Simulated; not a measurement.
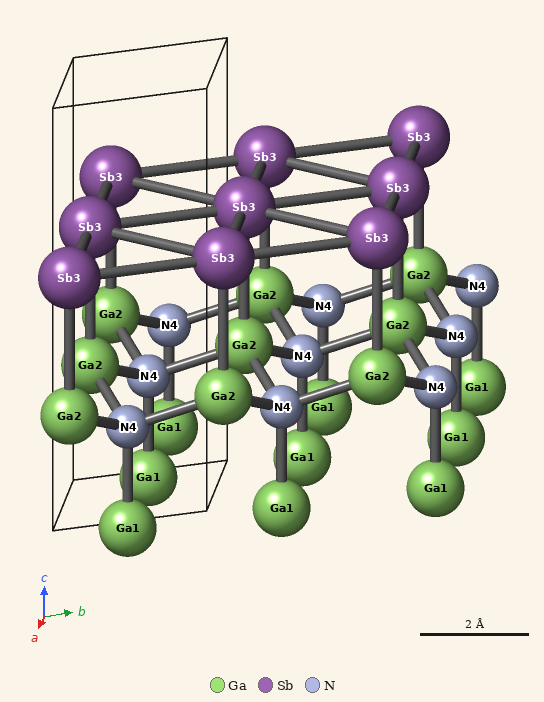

Fig. 1: The input geometry (ball-and-stick view of the cell of the calculation, repeated 3 × 3 × 1, seen at an oblique angle; atoms are numbered from 1 in the order of the input). An atom can appear more than once, as a periodic image. Near neighbours in the periodic cell (some may lie outside the picture): Ga has 1 N at 1.97 Å; Ga has 3 N at 1.91 Å and 1 Sb at 2.68 Å; Sb has 1 Ga at 2.68 Å and 6 Sb at 3.10 Å; N has 4 Ga at 1.91 to 1.97 Å.

## Ga2SbN: geometry relaxation (part 1 of 3)

- system: Ga2SbN (P3m1, 4 atoms in the cell)
- method: DFT PBEsol, scalar-relativistic, plane waves, PAW, no spin polarisation

It belongs to a series of runs on one base structure; here: relaxed at 15 GPa. Figures and captions count atoms from 1; the log counts them from 0 in places.

### The input
```yaml
crystal:
  lattice:
    - [3.099058249, 0.0, 0.0]
    - [-1.5495291245, 2.6838631714, 0.0]
    - [0.0, 0.0, 8.2283370471]
  atoms:
    - { symbol: Ga, position: [0.3333333333, 0.6666666667, 0.1355128901] }
    - { symbol: Ga, position: [0.6666666667, 0.3333333333, 0.4566766291] }
    - { symbol: Sb, position: [0.6666666667, 0.3333333333, 0.7828796909] }
    - { symbol: "N", position: [0.3333333333, 0.6666666667, 0.37493079] }
basis:
  ecutwfc: 420
kpoints:
  mp_grid: { grid: [18, 18, 6] }
hamiltonian:
  xc: pbesol
scf:
  occupations: { method: fermi_dirac, width: 0.15 }
output:
  forces: true
  stress: true
  eigenvalues: true
  write_density: true
  write_potential: true
  elf: true
  volumetric_format: npy
relax:
  adjacent_minimum: "off"
  f_tol: 0.001
  max_steps: 60
  cell: { stress_tol: 0.02, p_target: 15.0 }
```

Run on 2 threads of Intel Xeon (Granite Rapids), 32 GiB of memory available, shared host.

Run as:
```bash
dft run input.yaml --threads 2 --pin off --max-ram 6144MiB --backend cpu --events-out ev --progress --plain --runs-dir out
```

### The program's output
```
band count auto-derived: 29 (N_el = 46.0; filled up to band 23; 28 by the electrons, moments and atoms)
Engine: dft, x86_64-unknown-linux-gnu
Pseudopotentials: kind: paw
Pseudopotential: Ga, paw, valence charge 13, recommended cutoff 420 eV (normal), Ga.paw
Pseudopotential: Sb, paw, valence charge 15, recommended cutoff 420 eV (normal), Sb.paw
Pseudopotential: N, paw, valence charge 5, recommended cutoff 420 eV (normal), N.paw
Functional definition: PBEsol
  exchange = pbesol_x
  correlation = pbesol_c
Crystal: 4 atoms, lattice volume = 68.439 Å³
Basis set: ecut = 420 eV, 1359 PW (Γ), exchange–correlation on 48×48×120 points (8 copies of the dense FFT grid, shifted against one another)
Bands: 29, of which v1, the nominal top of the filled ones, is band 23 counted from 1 (22 counted from 0)
Symmetry: 6 space group operations
Space group: P3m1 (ITA 156), of the structure as read, at distance tolerance 4.1e-5 Å
k-points: 202 of 1944 (time reversal used)
Non-local potential: Ga, projectors of the file, l = 0: 2, l = 1: 2, l = 2: 3, l = 3: 1
Non-local potential: Sb, projectors of the file, l = 0: 2, l = 1: 2, l = 2: 2, l = 3: 2
Non-local potential: N, projectors of the file, l = 0: 2, l = 1: 2, l = 2: 1
PAW form: soft (Blöchl's): semilocal exchange-correlation on the pseudo side does not see the compensation charge
PAW frozen core: Ga, regenerated for the run's functional, and the local potential with it (the file was generated under x = pbe(κ = 0.804, μ = 0.2195149727645171), c = pbe(β = 0.06672455060314922))
PAW frozen core: Sb, regenerated for the run's functional, and the local potential with it (the file was generated under x = pbe(κ = 0.804, μ = 0.2195149727645171), c = pbe(β = 0.06672455060314922))
PAW frozen core: N, regenerated for the run's functional, and the local potential with it (the file was generated under x = pbe(κ = 0.804, μ = 0.2195149727645171), c = pbe(β = 0.06672455060314922))
PAW one-centre angular grid: Ga, 590 points (default); XC on 64 Gauss nodes
PAW one-centre angular grid: Sb, 590 points (default); XC on 64 Gauss nodes
PAW one-centre angular grid: N, 110 points (default); XC on 64 Gauss nodes
Initial density: superposition of atomic densities (neutral atoms: chi_scale 0, normalization atom), corrected by the library's trained network
Initial wavefunctions: pseudopotential atomic-orbital guess
Functional: x = pbesol(κ = 0.804, μ = 0.12345679012345678), c = pbesol(β = 0.046)
SCF iter   1: F=—  HF=-14273.227432 eV  |F-HF|=—  |Δ(HF+E_count)|=         —  Δρ=7.15e-3  dr2=5.79e-2  ethr=1.77e-3  ⟨swp⟩=5.9  Hψ=26884  notcnv=0
preconditioner: auto → Kerker (q_TF=auto, 2.553 Å⁻¹)  [metal: Δε(μ)=0.006 eV  Ē_g=19.083 eV  σ=0.150 eV  W_gap=0.01  n_scr=24 (ndim 8)  ℏωp=30.4 eV  f_vac=0.000  D(μ)=1.07/eV (n_scr^D=4)]
SCF iter   2: F=—  HF=-14273.218124 eV  |F-HF|=—  |Δ(HF+E_count)|=   9.31e-3  Δρ=3.24e-3  dr2=3.26e-2  ethr=1.26e-4  ⟨swp⟩=1.1  Hψ=7488  notcnv=0
SCF iter   3: F=—  HF=-14273.213391 eV  |F-HF|=—  |Δ(HF+E_count)|=   4.73e-3  Δρ=1.58e-3  dr2=1.11e-2  ethr=7.09e-5  ⟨swp⟩=1.0  Hψ=5796  notcnv=0
SCF iter   4: F=—  HF=-14273.211294 eV  |F-HF|=—  |Δ(HF+E_count)|=   2.10e-3  Δρ=9.76e-4  dr2=1.61e-3  ethr=2.41e-5  ⟨swp⟩=2.2  Hψ=8940  notcnv=0
SCF iter   5: F=—  HF=-14273.210866 eV  |F-HF|=—  |Δ(HF+E_count)|=   4.28e-4  Δρ=4.30e-4  dr2=4.45e-4  ethr=3.51e-6  ⟨swp⟩=2.0  Hψ=9263  notcnv=0
SCF iter   6: F=—  HF=-14273.210725 eV  |F-HF|=—  |Δ(HF+E_count)|=   1.41e-4  Δρ=1.65e-4  dr2=6.99e-5  ethr=9.67e-7  ⟨swp⟩=2.0  Hψ=8941  notcnv=0
SCF iter   7: F=—  HF=-14273.210707 eV  |F-HF|=—  |Δ(HF+E_count)|=   1.78e-5  Δρ=6.25e-5  dr2=4.86e-6  ethr=1.52e-7  ⟨swp⟩=2.3  Hψ=7719  notcnv=0  defer=9
SCF iter   8: F=—  HF=-14273.210707 eV  |F-HF|=—  |Δ(HF+E_count)|=   5.72e-7  Δρ=1.45e-5  dr2=2.69e-7  ethr=1.06e-8  ⟨swp⟩=2.0  Hψ=6771  notcnv=0  defer=9
SCF iter   9: F=—  HF=-14273.210707 eV  |F-HF|=—  |Δ(HF+E_count)|=   7.09e-8  Δρ=1.18e-5  dr2=6.77e-8  ethr=2.17e-10  ⟨swp⟩=10.1  Hψ=42753  notcnv=0
SCF iter  10: F=-14273.210707 eV  HF=-14273.210707 eV  |F-HF|=1.82e-8  |Δ(HF+E_count)|=   7.82e-8  Δρ=4.08e-6  dr2=1.83e-8  ethr=1.47e-10  ⟨swp⟩=8.6  Hψ=38141  notcnv=0
SCF 1 converged in 10 iterations: F = -14273.210707 eV  dr2 = 1.83e-8
  greatest PAW one-centre occupation: 0.997 electrons in one spin orbital (limit 2), on the Sb atom at site 2 (counted from 0), in its partial waves of l = 2
relax step   1: F+E_penalty+E_count = -14273.21070650 eV  Δ(F+E_penalty+E_count) = +0.000e0 eV  max|allowed force component| = 4.066e-4 eV/Å  Δτ_max = 0.0000 Å  P = +4.997 GPa  Ω = 68.439 Å³  (10 SCF iters, dr2 threshold 1.00e-7 eV, accepted)
Crystal: 4 atoms, lattice volume = 61.315 Å³
Basis set: ecut = 420 eV, 1155 PW (Γ), exchange–correlation on 48×48×120 points (8 copies of the dense FFT grid, shifted against one another)
Initial density: handed on by an earlier stage of this run
Initial wavefunctions: those handed on with the density
iter 1 solved again at ethr=1.35e-4 eV; its pass at ethr=3.10e-3 eV (dr2=6.21e-2 eV) is discarded
SCF iter   1: F=—  HF=-14272.753349 eV  |F-HF|=—  |Δ(HF+E_count)|=         —  Δρ=1.12e-2  dr2=6.27e-2  ethr=1.35e-4  ⟨swp⟩=1.0  Hψ=31725  notcnv=0
preconditioner: auto → Kerker (q_TF=auto, 2.601 Å⁻¹)  [metal: Δε(μ)=0.016 eV  Ē_g=19.543 eV  σ=0.150 eV  W_gap=0.03  n_scr=24 (ndim 8)  ℏωp=32.2 eV  f_vac=0.000  D(μ)=1.29/eV (n_scr^D=4)]
SCF iter   2: F=—  HF=-14272.742058 eV  |F-HF|=—  |Δ(HF+E_count)|=   1.13e-2  Δρ=5.89e-3  dr2=2.45e-2  ethr=1.35e-4  ⟨swp⟩=2.0  Hψ=6486  notcnv=0
SCF iter   3: F=—  HF=-14272.738090 eV  |F-HF|=—  |Δ(HF+E_count)|=   3.97e-3  Δρ=1.73e-3  dr2=5.86e-3  ethr=5.33e-5  ⟨swp⟩=1.3  Hψ=6389  notcnv=0
SCF iter   4: F=—  HF=-14272.737291 eV  |F-HF|=—  |Δ(HF+E_count)|=   7.99e-4  Δρ=8.64e-4  dr2=9.84e-4  ethr=1.27e-5  ⟨swp⟩=2.0  Hψ=9261  notcnv=0
SCF iter   5: F=—  HF=-14272.737007 eV  |F-HF|=—  |Δ(HF+E_count)|=   2.84e-4  Δρ=4.50e-4  dr2=3.48e-4  ethr=2.14e-6  ⟨swp⟩=2.0  Hψ=8191  notcnv=0
SCF iter   6: F=—  HF=-14272.736936 eV  |F-HF|=—  |Δ(HF+E_count)|=   7.11e-5  Δρ=1.51e-4  dr2=4.93e-5  ethr=7.57e-7  ⟨swp⟩=2.0  Hψ=9020  notcnv=0
SCF iter   7: F=—  HF=-14272.736926 eV  |F-HF|=—  |Δ(HF+E_count)|=   9.54e-6  Δρ=4.60e-5  dr2=5.27e-6  ethr=1.07e-7  ⟨swp⟩=2.0  Hψ=6303  notcnv=0
SCF iter   8: F=—  HF=-14272.736925 eV  |F-HF|=—  |Δ(HF+E_count)|=   9.54e-7  Δρ=2.28e-5  dr2=7.32e-7  ethr=1.14e-8  ⟨swp⟩=2.8  Hψ=10179  notcnv=0
SCF iter   9: F=-14272.736925 eV  HF=-14272.736925 eV  |F-HF|=7.81e-8  |Δ(HF+E_count)|=   1.51e-7  Δρ=7.33e-6  dr2=8.71e-8  ethr=8.70e-10  ⟨swp⟩=10.2  Hψ=43623  notcnv=0
SCF 2 converged in 9 iterations: F = -14272.736925 eV  dr2 = 8.71e-8
relax step   2: F+E_penalty+E_count = -14272.73692495 eV  Δ(F+E_penalty+E_count) = +4.738e-1 eV  max|allowed force component| = 4.732e-1 eV/Å  Δτ_max = 0.1167 Å  P = +16.604 GPa  Ω = 61.315 Å³  energy of the carried Pulay correction = +9.135e-3 eV  (9 SCF iters, dr2 threshold 4.00e-7 eV, accepted)
Crystal: 4 atoms, lattice volume = 62.757 Å³
Basis set: ecut = 420 eV, 1215 PW (Γ), exchange–correlation on 48×48×120 points (8 copies of the dense FFT grid, shifted against one another)
iter 1 solved again at ethr=1.08e-5 eV; its pass at ethr=3.10e-3 eV (dr2=4.97e-3 eV) is discarded
SCF iter   1: F=—  HF=-14272.889394 eV  |F-HF|=—  |Δ(HF+E_count)|=         —  Δρ=3.33e-3  dr2=4.99e-3  ethr=1.08e-5  ⟨swp⟩=1.6  Hψ=30187  notcnv=0
preconditioner: auto → Kerker (q_TF=auto, 2.591 Å⁻¹)  [metal: Δε(μ)=0.037 eV  Ē_g=19.485 eV  σ=0.150 eV  W_gap=0.06  n_scr=24 (ndim 8)  ℏωp=31.8 eV  f_vac=0.000  D(μ)=1.24/eV (n_scr^D=4)]
SCF iter   2: F=—  HF=-14272.888663 eV  |F-HF|=—  |Δ(HF+E_count)|=   7.30e-4  Δρ=1.84e-3  dr2=2.12e-3  ethr=1.08e-5  ⟨swp⟩=1.0  Hψ=5858  notcnv=0
SCF iter   3: F=—  HF=-14272.888322 eV  |F-HF|=—  |Δ(HF+E_count)|=   3.42e-4  Δρ=4.69e-4  dr2=2.43e-4  ethr=4.61e-6  ⟨swp⟩=2.1  Hψ=8443  notcnv=0
SCF iter   4: F=—  HF=-14272.888217 eV  |F-HF|=—  |Δ(HF+E_count)|=   1.05e-4  Δρ=2.60e-4  dr2=6.98e-5  ethr=5.29e-7  ⟨swp⟩=2.0  Hψ=9294  notcnv=0
SCF iter   5: F=—  HF=-14272.888203 eV  |F-HF|=—  |Δ(HF+E_count)|=   1.31e-5  Δρ=7.83e-5  dr2=1.37e-5  ethr=1.52e-7  ⟨swp⟩=2.4  Hψ=9359  notcnv=0
SCF iter   6: F=—  HF=-14272.888202 eV  |F-HF|=—  |Δ(HF+E_count)|=   1.72e-6  Δρ=3.20e-5  dr2=2.18e-6  ethr=2.98e-8  ⟨swp⟩=1.7  Hψ=6030  notcnv=0
SCF iter   7: F=—  HF=-14272.888201 eV  |F-HF|=—  |Δ(HF+E_count)|=   3.27e-7  Δρ=1.34e-5  dr2=4.29e-7  ethr=4.74e-9  ⟨swp⟩=2.1  Hψ=8739  notcnv=0
SCF iter   8: F=-14272.888201 eV  HF=-14272.888201 eV  |F-HF|=1.73e-7  |Δ(HF+E_count)|=   4.92e-8  Δρ=9.91e-6  dr2=9.34e-8  ethr=8.70e-10  ⟨swp⟩=10.1  Hψ=44372  notcnv=0
SCF 3 converged in 8 iterations: F = -14272.888201 eV  dr2 = 9.34e-8
relax step   3: F+E_penalty+E_count = -14272.88820112 eV  Δ(F+E_penalty+E_count) = -1.513e-1 eV  max|allowed force component| = 1.939e-1 eV/Å  Δτ_max = 0.0359 Å  P = +13.996 GPa  Ω = 62.757 Å³  energy of the carried Pulay correction = +7.203e-3 eV  (8 SCF iters, dr2 threshold 4.00e-7 eV, accepted)
Crystal: 4 atoms, lattice volume = 62.404 Å³
iter 1 solved again at ethr=3.85e-6 eV; its pass at ethr=3.10e-3 eV (dr2=1.77e-3 eV) is discarded
SCF iter   1: F=—  HF=-14272.858534 eV  |F-HF|=—  |Δ(HF+E_count)|=         —  Δρ=1.54e-3  dr2=1.86e-3  ethr=3.85e-6  ⟨swp⟩=2.0  Hψ=28526  notcnv=0
preconditioner: auto → Kerker (q_TF=auto, 2.593 Å⁻¹)  [metal: Δε(μ)=0.028 eV  Ē_g=19.509 eV  σ=0.150 eV  W_gap=0.05  n_scr=24 (ndim 8)  ℏωp=31.9 eV  f_vac=0.000  D(μ)=1.24/eV (n_scr^D=4)]
SCF iter   2: F=—  HF=-14272.858237 eV  |F-HF|=—  |Δ(HF+E_count)|=   2.97e-4  Δρ=5.95e-4  dr2=5.70e-4  ethr=3.85e-6  ⟨swp⟩=2.0  Hψ=6611  notcnv=0
SCF iter   3: F=—  HF=-14272.858179 eV  |F-HF|=—  |Δ(HF+E_count)|=   5.83e-5  Δρ=2.40e-4  dr2=2.26e-4  ethr=1.24e-6  ⟨swp⟩=1.0  Hψ=5858  notcnv=0
SCF iter   4: F=—  HF=-14272.858145 eV  |F-HF|=—  |Δ(HF+E_count)|=   3.38e-5  Δρ=9.57e-5  dr2=2.51e-5  ethr=4.91e-7  ⟨swp⟩=2.0  Hψ=6394  notcnv=0
SCF iter   5: F=—  HF=-14272.858141 eV  |F-HF|=—  |Δ(HF+E_count)|=   4.59e-6  Δρ=6.91e-5  dr2=1.04e-5  ethr=5.47e-8  ⟨swp⟩=2.0  Hψ=8448  notcnv=0
SCF iter   6: F=—  HF=-14272.858138 eV  |F-HF|=—  |Δ(HF+E_count)|=   3.01e-6  Δρ=2.85e-5  dr2=1.56e-6  ethr=2.26e-8  ⟨swp⟩=2.0  Hψ=9198  notcnv=0
SCF iter   7: F=-14272.858137 eV  HF=-14272.858138 eV  |F-HF|=8.03e-8  |Δ(HF+E_count)|=   2.38e-7  Δρ=5.05e-6  dr2=1.00e-7  ethr=8.70e-10  ⟨swp⟩=11.0  Hψ=44719  notcnv=0
SCF 4 converged in 7 iterations: F = -14272.858137 eV  dr2 = 1.00e-7
relax step   4: F+E_penalty+E_count = -14272.85813746 eV  Δ(F+E_penalty+E_count) = +3.006e-2 eV  max|allowed force component| = 2.536e-2 eV/Å  Δτ_max = 0.0098 Å  P = +15.034 GPa  Ω = 62.404 Å³  energy of the carried Pulay correction = +7.671e-3 eV  (7 SCF iters, dr2 threshold 4.00e-7 eV, accepted)
Crystal: 4 atoms, lattice volume = 62.417 Å³
iter 1 solved again at ethr=6.43e-8 eV; its pass at ethr=3.10e-3 eV (dr2=2.96e-5 eV) is discarded
SCF iter   1: F=—  HF=-14272.859364 eV  |F-HF|=—  |Δ(HF+E_count)|=         —  Δρ=1.58e-4  dr2=3.02e-5  ethr=6.43e-8  ⟨swp⟩=1.8  Hψ=23829  notcnv=0
preconditioner: auto → Kerker (q_TF=auto, 2.593 Å⁻¹)  [metal: Δε(μ)=0.026 eV  Ē_g=19.510 eV  σ=0.150 eV  W_gap=0.04  n_scr=24 (ndim 8)  ℏωp=31.9 eV  f_vac=0.000  D(μ)=1.24/eV (n_scr^D=4)]
SCF iter   2: F=—  HF=-14272.859357 eV  |F-HF|=—  |Δ(HF+E_count)|=   6.10e-6  Δρ=8.23e-5  dr2=1.44e-5  ethr=6.43e-8  ⟨swp⟩=1.0  Hψ=5858  notcnv=0
SCF iter   3: F=—  HF=-14272.859355 eV  |F-HF|=—  |Δ(HF+E_count)|=   1.91e-6  Δρ=2.86e-5  dr2=2.26e-6  ethr=3.13e-8  ⟨swp⟩=1.1  Hψ=5909  notcnv=0
SCF iter   4: F=—  HF=-14272.859355 eV  |F-HF|=—  |Δ(HF+E_count)|=   3.11e-7  Δρ=1.57e-5  dr2=4.67e-7  ethr=4.92e-9  ⟨swp⟩=2.0  Hψ=9244  notcnv=0
SCF iter   5: F=—  HF=-14272.859355 eV  |F-HF|=—  |Δ(HF+E_count)|=   1.29e-7  Δρ=7.93e-6  dr2=1.68e-7  ethr=1.01e-9  ⟨swp⟩=2.0  Hψ=7907  notcnv=0
SCF iter   6: F=-14272.859355 eV  HF=-14272.859355 eV  |F-HF|=2.01e-8  |Δ(HF+E_count)|=   3.30e-8  Δρ=3.59e-6  dr2=2.60e-8  ethr=8.74e-11  ⟨swp⟩=6.9  Hψ=39044  notcnv=0
SCF 5 converged in 6 iterations: F = -14272.859355 eV  dr2 = 2.60e-8
relax step   5: F+E_penalty+E_count = -14272.85935501 eV  Δ(F+E_penalty+E_count) = -1.218e-3 eV  max|allowed force component| = 1.002e-2 eV/Å  Δτ_max = 0.0015 Å  P = +14.991 GPa  Ω = 62.417 Å³  energy of the carried Pulay correction = +7.654e-3 eV  (6 SCF iters, dr2 threshold 4.02e-8 eV, accepted)
Crystal: 4 atoms, lattice volume = 62.416 Å³
iter 1 solved again at ethr=4.92e-9 eV; its pass at ethr=3.10e-3 eV (dr2=2.26e-6 eV) is discarded
SCF iter   1: F=—  HF=-14272.859295 eV  |F-HF|=—  |Δ(HF+E_count)|=         —  Δρ=4.11e-5  dr2=2.29e-6  ethr=4.92e-9  ⟨swp⟩=2.1  Hψ=27337  notcnv=0
preconditioner: auto → Kerker (q_TF=auto, 2.593 Å⁻¹)  [metal: Δε(μ)=0.025 eV  Ē_g=19.510 eV  σ=0.150 eV  W_gap=0.04  n_scr=24 (ndim 8)  ℏωp=31.9 eV  f_vac=0.000  D(μ)=1.24/eV (n_scr^D=4)]
SCF iter   2: F=—  HF=-14272.859292 eV  |F-HF|=—  |Δ(HF+E_count)|=   3.28e-6  Δρ=2.31e-5  dr2=9.49e-7  ethr=4.92e-9  ⟨swp⟩=1.0  Hψ=5858  notcnv=0
SCF iter   3: F=—  HF=-14272.859291 eV  |F-HF|=—  |Δ(HF+E_count)|=   1.49e-7  Δρ=7.64e-6  dr2=1.12e-7  ethr=2.06e-9  ⟨swp⟩=1.5  Hψ=6899  notcnv=0
SCF iter   4: F=—  HF=-14272.859291 eV  |F-HF|=—  |Δ(HF+E_count)|=   1.54e-8  Δρ=3.14e-6  dr2=1.03e-8  ethr=2.44e-10  ⟨swp⟩=2.0  Hψ=9251  notcnv=0
SCF iter   5: F=-14272.859291 eV  HF=-14272.859291 eV  |F-HF|=4.36e-9  |Δ(HF+E_count)|=   2.34e-9  Δρ=1.63e-6  dr2=4.15e-9  ethr=1.36e-11  ⟨swp⟩=7.5  Hψ=33005  notcnv=0
SCF 6 converged in 5 iterations: F = -14272.859291 eV  dr2 = 4.15e-9
relax step   6: F+E_penalty+E_count = -14272.85929136 eV  Δ(F+E_penalty+E_count) = +6.365e-5 eV  max|allowed force component| = 1.244e-3 eV/Å  Δτ_max = 0.0006 Å  P = +15.002 GPa  Ω = 62.416 Å³  energy of the carried Pulay correction = +7.655e-3 eV  (5 SCF iters, dr2 threshold 6.27e-9 eV, accepted)
iter 1 solved again at ethr=3.67e-11 eV; its pass at ethr=3.10e-3 eV (dr2=1.69e-8 eV) is discarded
SCF iter   1: F=—  HF=-14272.859350 eV  |F-HF|=—  |Δ(HF+E_count)|=         —  Δρ=5.04e-6  dr2=1.49e-8  ethr=3.67e-11  ⟨swp⟩=3.0  Hψ=29419  notcnv=0
SCF iter   2: F=—  HF=-14272.859347 eV  |F-HF|=—  |Δ(HF+E_count)|=   3.01e-6  Δρ=2.79e-6  dr2=5.90e-9  ethr=3.24e-11  ⟨swp⟩=2.0  Hψ=8811  notcnv=0
SCF iter   3: F=—  HF=-14272.859347 eV  |F-HF|=—  |Δ(HF+E_count)|=  9.84e-10  Δρ=1.03e-6  dr2=8.80e-10  ethr=1.28e-11  ⟨swp⟩=2.0  Hψ=9284  notcnv=0
SCF iter   4: F=—  HF=-14272.859347 eV  |F-HF|=—  |Δ(HF+E_count)|=  3.20e-10  Δρ=3.70e-7  dr2=1.91e-10  ethr=1.91e-12  ⟨swp⟩=2.0  Hψ=9299  notcnv=0
SCF iter   5: F=-14272.859347 eV  HF=-14272.859347 eV  |F-HF|=6.55e-11  |Δ(HF+E_count)|=  3.46e-11  Δρ=1.66e-7  dr2=7.59e-11  ethr=1.00e-12  ⟨swp⟩=6.0  Hψ=28172  notcnv=0
SCF 7 converged in 5 iterations: F = -14272.859347 eV  dr2 = 7.59e-11
relax step   7: F+E_penalty+E_count = -14272.85934737 eV  Δ(F+E_penalty+E_count) = -5.601e-5 eV  max|allowed force component| = 5.516e-5 eV/Å  Δτ_max = 0.0001 Å  P = +15.000 GPa  Ω = 62.417 Å³  energy of the carried Pulay correction = +7.654e-3 eV  (5 SCF iters, dr2 threshold 9.67e-11 eV, accepted)
Basis set: ecut = 420 eV, 1215 PW (Γ), exchange–correlation on 48×48×108 points (8 copies of the dense FFT grid, shifted against one another)
Initial wavefunctions: pseudopotential atomic-orbital guess (no wavefunctions were taken with the density)
iter 1 solved again at ethr=1.42e-7 eV; its pass at ethr=3.10e-3 eV (dr2=6.55e-5 eV) is discarded
SCF iter   1: F=—  HF=-14272.853818 eV  |F-HF|=—  |Δ(HF+E_count)|=         —  Δρ=2.64e-4  dr2=7.70e-6  ethr=1.42e-7  ⟨swp⟩=2.8  Hψ=39712  notcnv=0
SCF iter   2: F=—  HF=-14272.853837 eV  |F-HF|=—  |Δ(HF+E_count)|=   1.94e-5  Δρ=1.64e-4  dr2=4.68e-6  ethr=1.67e-8  ⟨swp⟩=2.0  Hψ=9453  notcnv=0
SCF iter   3: F=—  HF=-14272.853840 eV  |F-HF|=—  |Δ(HF+E_count)|=   2.68e-6  Δρ=4.52e-5  dr2=2.91e-7  ethr=1.02e-8  ⟨swp⟩=2.0  Hψ=8228  notcnv=0
SCF iter   4: F=—  HF=-14272.853842 eV  |F-HF|=—  |Δ(HF+E_count)|=   2.12e-6  Δρ=8.43e-6  dr2=5.33e-8  ethr=6.32e-10  ⟨swp⟩=2.0  Hψ=9471  notcnv=0
SCF iter   5: F=—  HF=-14272.853842 eV  |F-HF|=—  |Δ(HF+E_count)|=   9.82e-9  Δρ=3.43e-6  dr2=9.17e-9  ethr=1.16e-10  ⟨swp⟩=2.0  Hψ=7900  notcnv=0
SCF iter   6: F=—  HF=-14272.853842 eV  |F-HF|=—  |Δ(HF+E_count)|=   7.86e-9  Δρ=1.02e-6  dr2=5.58e-10  ethr=1.99e-11  ⟨swp⟩=2.0  Hψ=9475  notcnv=0
SCF iter   7: F=—  HF=-14272.853842 eV  |F-HF|=—  |Δ(HF+E_count)|=  5.46e-12  Δρ=2.36e-7  dr2=1.07e-10  ethr=1.21e-12  ⟨swp⟩=2.1  Hψ=7793  notcnv=0
SCF iter   8: F=—  HF=-14272.853842 eV  |F-HF|=—  |Δ(HF+E_count)|=  7.28e-12  Δρ=1.76e-7  dr2=3.66e-11  ethr=1.00e-12  ⟨swp⟩=2.0  Hψ=7171  notcnv=0
SCF iter   9: F=-14272.853842 eV  HF=-14272.853842 eV  |F-HF|=3.64e-12  |Δ(HF+E_count)|=  1.82e-11  Δρ=5.29e-8  dr2=4.63e-12  ethr=1.00e-12  ⟨swp⟩=5.0  Hψ=26648  notcnv=0
SCF 8 converged in 9 iterations: F = -14272.853842 eV  dr2 = 4.63e-12
```

Run time: the PBEsol cell relaxation behind this (4 atoms in its input) took 1.8 min of wall time on 2 threads of Intel Xeon 6975P-C (Granite Rapids). The machine was shared, so the time is rough. The program was a development build.
